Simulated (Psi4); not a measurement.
# DSD-PBEP86/def2-TZVPP (density fitting for correlation) run of CH3K (SMILES [CH3][K])

Aim: the vertical singlet–triplet gap of CH3K at DSD-PBEP86/def2-TZVPP (density fitting for correlation), from 2 runs. 

Program for the calculation: Psi4 1.11.

3 further runs of the same task are left out: 3 set aside as unsound or not needed.

## 1. The structure to begin with

The species is CH3K (5 atoms), meant as a singlet with charge 0. As SMILES, `[CH3][K]`. The shape is that of a PBE0-D4/def2-TZVP optimisation.

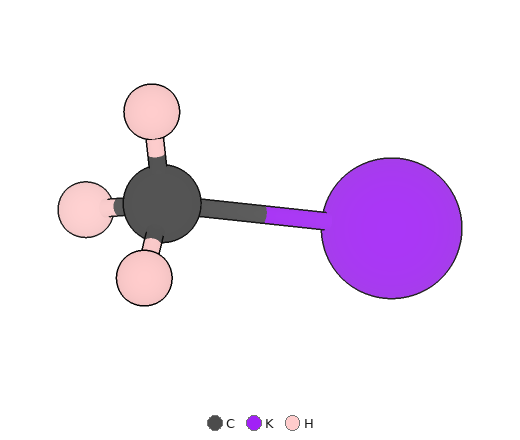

The structure, seen from a chosen angle (carbon dark grey, potassium purple, hydrogen pink).

## 2. The energy at DSD-PBEP86/def2-TZVPP (density fitting for correlation)

File input.json:

```json
{
  "schema_name": "qcschema_input",
  "schema_version": 1,
  "molecule": {
    "schema_name": "qcschema_molecule",
    "schema_version": 2,
    "symbols": ["C", "K", "H", "H", "H"],
    "geometry": [-0.4567468, 0.14569788, -0.23300323, 3.90738671, -1.44734124, 1.76254756, -2.06244709, -0.2469872, 1.02101903, -0.8549121, -0.78159073, -2.04600648, -0.43898338, 2.19094847, -0.58260256],
    "molecular_charge": 0,
    "molecular_multiplicity": 1,
    "fix_symmetry": "c1",
    "fix_com": true,
    "fix_orientation": true
  },
  "driver": "energy",
  "model": {
    "method": "dsd-pbep86",
    "basis": "def2-TZVPP"
  },
  "keywords": {
    "puream": true,
    "e_convergence": 1e-09,
    "d_convergence": 1e-08,
    "scf_type": "pk",
    "dft_radial_points": 99,
    "dft_spherical_points": 590,
    "num_frozen_docc": 6
  }
}
```

Started as:

```
$ psi4 --qcschema input.json -n 1 --memory 1600MB
```

stdout, cut to the lines that bear on the results:

```text
[...]
  Running in c1 symmetry.
[...]
  Nuclear repulsion =   41.411913097564536
[...]
  Multiplicity = 1
[...]
  Nalpha       = 14
  Nbeta        = 14
[...]
    Number of basis functions: 106
[...]
   @RKS iter   1:  -638.94371348931338   -4.50253e-01   5.94143e-03 ADIIS/DIIS
[...]
   @RKS iter  11:  -639.16784852516844   -9.56106e-11   9.87023e-09 DIIS
[...]
    Orbital Energies [Eh]
    ---------------------
    Doubly Occupied:
       1A   -132.200102     2A    -14.022857     3A    -11.156263
       4A    -11.156263     5A    -11.155848     6A    -10.720894
       7A     -1.602032     8A     -0.866760     9A     -0.866760
      10A     -0.860317    11A     -0.714707    12A     -0.382801
      13A     -0.382780    14A     -0.192354
[...]
  @RKS Final Energy:  -639.16784852516844
   => Energetics <=
    Nuclear Repulsion Energy =             41.4119130975645362
    One-Electron Energy =                -960.5497781176372882
    Two-Electron Energy =                 291.3215960083322784
    DFT Exchange-Correlation Energy =     -11.3515795134280744
    Empirical Dispersion Energy =           0.0000000000000000
    VV10 Nonlocal Energy =                  0.0000000000000000
    Total Energy =                       -639.1678485251684378
[...]
 Multipole Moments:
 ------------------------------------------------------------------------------------
     Multipole            Electronic (a.u.)      Nuclear  (a.u.)        Total (a.u.)
 ------------------------------------------------------------------------------------
 L = 1.  Multiply by 2.5417464519 to convert [e a0] to [Debye]
 Dipole X            :        -65.2908988           68.1435241            2.8526253
 Dipole Y            :         24.4216471          -25.4629257           -1.0412786
 Dipole Z            :        -29.1784378           30.4827942            1.3043565
 Magnitude           :                                                    3.3050080
[...]
```

The result, in JSON:

```text
{
 "driver": "energy",
 "model": {
  "method": "dsd-pbep86",
  "basis": "def2-TZVPP"
 },
 "success": true,
 "return_result": -639.3605989102539,
 "properties": {
  "calcinfo_nbasis": 106,
  "calcinfo_nmo": 106,
  "calcinfo_nalpha": 14,
  "calcinfo_nbeta": 14,
  "calcinfo_natom": 5,
  "nuclear_repulsion_energy": 41.411913097564536,
  "return_energy": -639.3605989102539,
  "scf_one_electron_energy": -960.5497781176373,
  "scf_two_electron_energy": 291.3215960083323,
  "scf_xc_energy": -11.351579513428074,
  "scf_dipole_moment": [2.8526252995721393, -1.0412785904481012, 1.3043564787449284],
  "scf_total_energy": -639.1678485251684,
  "scf_iterations": 11
 }
}
```

It took 13 s on 1 thread of AMD EPYC 9R45 (Zen 5), shared host; peak memory 0.65 GiB.

## 3. The triplet, same level

File run.py:

```python
import psi4

psi4.set_memory(1600000000)
psi4.set_num_threads(1)
psi4.set_output_file('ch3k.out', False)

geom = psi4.geometry("""
0 3
C
K 1 2.675652
H 1 1.097969 2 111.70261
H 1 1.098012 3 107.15812 2 122.63534
H 1 1.098038 3 107.15753 4 114.73107
symmetry c1
""")

psi4.set_options({
    'reference': 'uks',
    'puream': True,
    'e_convergence': 1e-09,
    'd_convergence': 1e-08,
    'scf_type': 'pk',
    'dft_radial_points': 99,
    'dft_spherical_points': 590,
    'num_frozen_docc': 6,
    'maxiter': 200,
})

e, wfn = psi4.energy("dsd-pbep86/def2-TZVPP", return_wfn=True)
print(f'total energy {e:.8f} hartree = {e * 27.211386:.5f} eV')
for k, v in sorted(psi4.core.scalar_variables().items()):
    print(f'{k:45s} {v:18.10f}')
```

Started as:

```
$ python run.py
```

ch3k.out, cut to the lines that bear on the results:

```text
[...]
  Running in c1 symmetry.
[...]
  Nuclear repulsion =   41.411909597170329
[...]
  Multiplicity = 3
[...]
  Nalpha       = 15
  Nbeta        = 13
[...]
    Number of basis functions: 106
[...]
   @UKS iter   1:  -639.05185605205702   -5.58656e-01   3.02147e-03 ADIIS/DIIS
[...]
   @UKS iter  12:  -639.12663713280506   -7.38964e-12   4.40779e-09 DIIS
[...]
   @S^2 Observed:                2.005720094E+00
[...]
    Orbital Energies [Eh]
    ---------------------
    Alpha Occupied:
       1A   -132.219240     2A    -14.042879     3A    -11.175970
       4A    -11.175575     5A    -11.175575     6A    -10.914023
       7A     -1.624435     8A     -0.921034     9A     -0.883717
      10A     -0.883717    11A     -0.878359    12A     -0.548485
      13A     -0.548461    14A     -0.438670    15A     -0.121956
    Alpha Virtual:
      16A      0.027857    17A      0.027858    18A      0.036586
      19A      0.057709    20A      0.098862    21A      0.098864
      22A      0.112890    23A      0.112892    24A      0.117661
      25A      0.166142    26A      0.166146    27A      0.232046
[...]
  @UKS Final Energy:  -639.12663713280506
   => Energetics <=
    Nuclear Repulsion Energy =             41.4119095971703288
    One-Electron Energy =                -958.6587583311664957
    Two-Electron Energy =                 289.4363169837994860
    DFT Exchange-Correlation Energy =     -11.3161053826083116
    Empirical Dispersion Energy =           0.0000000000000000
    VV10 Nonlocal Energy =                  0.0000000000000000
    Total Energy =                       -639.1266371328050582
[...]
 Multipole Moments:
 ------------------------------------------------------------------------------------
     Multipole            Electronic (a.u.)      Nuclear  (a.u.)        Total (a.u.)
 ------------------------------------------------------------------------------------
 L = 1.  Multiply by 2.5417464519 to convert [e a0] to [Debye]
 Dipole X            :         -0.0000062            0.0000370            0.0000308
 Dipole Y            :          0.0002016           -0.0002047           -0.0000031
 Dipole Z            :          5.7583766           -7.2073902           -1.4490136
 Magnitude           :                                                    1.4490136
[...]
```

On the terminal:

```text
total energy -639.29484741 hartree = -17396.09886 eV
CURRENT ENERGY                                   -639.2948474115
CURRENT REFERENCE ENERGY                         -639.1266371328
DD SOLVATION ENERGY                                 0.0000000000
DFT FUNCTIONAL TOTAL ENERGY                      -639.1266371328
DFT TOTAL ENERGY                                 -639.2948474115
DFT VV10 ENERGY                                     0.0000000000
DFT XC ENERGY                                     -11.3161053826
DOUBLE-HYBRID CORRECTION ENERGY                    -0.1682102787
DSD-PBEP86 DOUBLE-HYBRID CORRECTION ENERGY         -0.1682102787
DSD-PBEP86 TOTAL ENERGY                          -639.2948474115
GRID ELECTRONS ALPHA                               14.9999964845
GRID ELECTRONS BETA                                12.9999999150
GRID ELECTRONS TOTAL                               27.9999963995
NUCLEAR REPULSION ENERGY                           41.4119095972
ONE-ELECTRON ENERGY                              -958.6587583312
PCM POLARIZATION ENERGY                             0.0000000000
PE ENERGY                                           0.0000000000
SCF ITERATION ENERGY                             -639.1266371328
SCF ITERATIONS                                     12.0000000000
SCF TOTAL ENERGY                                 -639.1266371328
TWO-ELECTRON ENERGY                               289.4363169838
XC GRID RADIAL POINTS                              99.0000000000
XC GRID SPHERICAL POINTS                          590.0000000000
XC GRID TOTAL POINTS                           278885.0000000000
```

It took 20 s on 1 thread of AMD EPYC 9R45 (Zen 5), shared host; peak memory 0.65 GiB.

## 4. Summary of results

At DSD-PBEP86/def2-TZVPP (density fitting for correlation), 6 core orbitals frozen:

| quantity | value |
| --- | --- |
| singlet: total energy | -639.36060 Eh |
| singlet: HOMO energy (SCF part's orbitals) | -5.23 eV |
| singlet: LUMO energy (SCF part's orbitals) | -0.34 eV |
| singlet: HOMO–LUMO gap (SCF part's orbitals) | 4.89 eV |
| triplet: total energy | -639.29485 Eh |
| triplet: HOMO energy (SCF part's orbitals) (highest over α and β) | -3.32 eV |
| triplet: LUMO energy (SCF part's orbitals) (lowest over α and β) | -0.98 eV |
| triplet: ⟨S²⟩ | 2.006 |
| vertical energy of the triplet above the singlet | 1.789 eV |

**Reading.** At this shape the triplet lies 1.79 eV (173 kJ/mol) above the singlet.
